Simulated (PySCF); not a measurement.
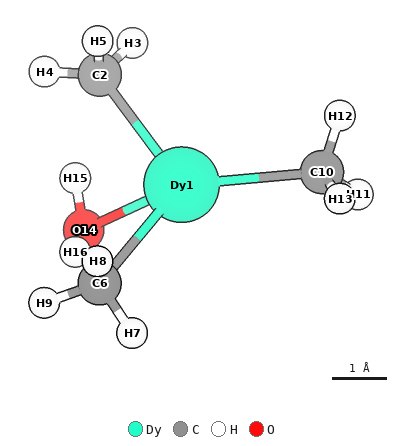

The structure as given in the input (ball-and-stick view, seen at a tilt; atoms are numbered from 1 in the order of the input). Sticks mark near contacts. Bond lengths as drawn: C–Dy 2.67 to 2.70 Å, C–H 1.11 Å, Dy–O 2.57 Å and H–O 0.99 Å.

**Two runs on C3H11DyO**

System: C3H11DyO (Dy(CH3)3(H2O)-), charge −1.
Method of the first run: RKS r2SCAN, Dy lcecp-0-SVP with ECP56, C def2-SVP, H def2-SVP, O def2-SVP; non-relativistic Hamiltonian with a scalar-relativistic core potential; density fitting (PySCF 2.14.0).

Text and figures count atoms from 1; the logs count them from 0 in places.

The input, the first run:
```python
mol = gto.M(atom='''
Dy     0.30464    -0.30464    -0.24547
C      1.23269     1.89519     1.01398
H      1.95895     2.38862     0.32914
H      0.72811     2.73701     1.53613
H      1.86417     1.43459     1.80872
C     -1.89519    -1.23269     1.01398
H     -2.38862    -1.95895     0.32914
H     -1.43459    -1.86417     1.80872
H     -2.73701    -0.72811     1.53613
C      1.84711    -1.84711    -1.79308
H      1.71996    -1.71996    -2.89137
H      2.93632    -1.69123    -1.62135
H      1.69123    -2.93632    -1.62135
O     -1.51138     1.51138    -0.16914
H     -0.73243     1.83764     0.35602
H     -1.83764     0.73243     0.35602''',
    basis={'Dy': 'lcecp-0-SVP', 'C': 'def2-SVP', 'H': 'def2-SVP', 'O': 'def2-SVP'},
    ecp={'Dy': 'lcecp-0-SVP'},
    charge=-1, spin=0)
mf = dft.RKS(mol, xc='R2SCAN')
mf.grids.atom_grid = (75, 302)  # f atoms: at least (60, 302), unpruned
mf = mf.density_fit()  # Dy AutoAux, C def2-universal-JKFIT, H def2-universal-JKFIT, O def2-universal-JKFIT
mf.conv_tol = 1e-08; mf.max_cycle = 55
mf.kernel(dm0)
```

The script is an equivalent of the set-up of the self-consistent field. The run itself was carried out by a driver, which started from the orbitals of the step before it where there was one and computed the further properties.

Launched with:
```bash
OMP_NUM_THREADS=4 python <driver script>
```

Hardware: 4 threads of Intel Xeon @ 2.50GHz (Skylake/Cascade Lake), 189 GiB of memory available, shared host.

Output (the first run):
```
init E= -226.818132731769
  HOMO = -0.00241104143381554  LUMO = 0.111281654355171  gap/eV = 3.09374
cycle= 1 E= -226.819221711518  delta_E= -0.00109  |g|= 0.00755  |ddm|= 0.105
  HOMO = -0.00223507939880068  LUMO = 0.111145410804937  gap/eV = 3.08524
cycle= 2 E= -226.819202519756  delta_E= 1.92e-05  |g|= 0.0118  |ddm|= 0.0207
  HOMO = -0.00197963951615835  LUMO = 0.111202743295394  gap/eV = 3.07985
cycle= 3 E= -226.819235442602  delta_E= -3.29e-05  |g|= 0.00141  |ddm|= 0.0124
  HOMO = -0.00202715499836775  LUMO = 0.111173909384878  gap/eV = 3.08036
cycle= 4 E= -226.81923581519  delta_E= -3.73e-07  |g|= 0.000517  |ddm|= 0.00188
  HOMO = -0.0020552507516979  LUMO = 0.111168558335375  gap/eV = 3.08098
cycle= 5 E= -226.819235876113  delta_E= -6.09e-08  |g|= 0.000154  |ddm|= 0.000704
  HOMO = -0.0020430233158924  LUMO = 0.111173549674817  gap/eV = 3.08078
cycle= 6 E= -226.819235882284  delta_E= -6.17e-09  |g|= 2.4e-05  |ddm|= 0.000194
  HOMO = -0.00204346880167405  LUMO = 0.111171538892169  gap/eV = 3.08074
Extra cycle  E= -226.819235882205  delta_E= 7.87e-11  |g|= 3.47e-05  |ddm|= 8.44e-05
converged SCF energy = -226.819235882205
```

The input of the second run differs as follows (lines with − go, lines with + come):
```diff
-mf = dft.RKS(mol, xc='R2SCAN')
+mf = dft.RKS(mol, xc='PBE0')
-mf.conv_tol = 1e-08; mf.max_cycle = 55
+mf.conv_tol = 1e-09; mf.max_cycle = 55
```

How does the second run compare with the first run?

The total energies belong to different methods, so their difference says nothing on which is more stable or more accurate. The largest force goes from 0.319 to 0.014 eV/Å. The HOMO goes from −0.06 to −1.06 eV. The LUMO goes from 3.03 to 3.13 eV. The functional changes from r2SCAN to PBE0. Exact exchange removes part of the self-interaction error of semilocal functionals, which pushes filled and empty levels apart. On the same kind of shared host the second run took about 1.8 times as long.

Output (the second run):
```
init E= -226.684212896726
  HOMO = -0.0389097744301473  LUMO = 0.114885637358153  gap/eV = 4.18499
cycle= 1 E= -226.684212904169  delta_E= -7.44e-09  |g|= 3.63e-05  |ddm|= 0.000613
  HOMO = -0.0389115077299262  LUMO = 0.114884715520134  gap/eV = 4.18501
cycle= 2 E= -226.684212904107  delta_E= 6.22e-11  |g|= 4.65e-05  |ddm|= 0.000103
  HOMO = -0.0389109582643456  LUMO = 0.114884952614815  gap/eV = 4.18500
cycle= 3 E= -226.684212904539  delta_E= -4.32e-10  |g|= 6.25e-06  |ddm|= 4.64e-05
  HOMO = -0.0389111447190973  LUMO = 0.114885035883514  gap/eV = 4.18501
Extra cycle  E= -226.684212904535  delta_E= 3.47e-12  |g|= 8.23e-06  |ddm|= 1.55e-05
converged SCF energy = -226.684212904535
```

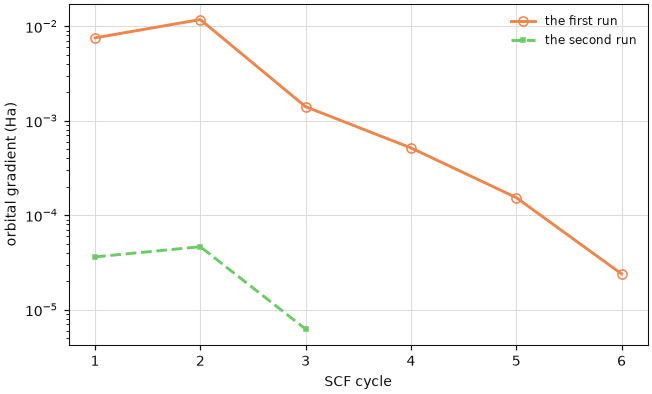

Convergence of the two runs: orbital gradient against the SCF cycle. The first run takes 6 cycles in all, and the second run takes 3.

The two runs side by side:

| quantity | the first run | the second run |
| --- | --- | --- |
| outcome | converged | converged |
| total energy (hartree) | −226.819236 | −226.684213 |
| HOMO (eV) | −0.06 | −1.06 |
| LUMO (eV) | 3.03 | 3.13 |
| largest force (eV/Å) | 0.319 | 0.014 |
| basis functions | 142 | 142 |
| wall time (shared host) | 31 s | 55 s |
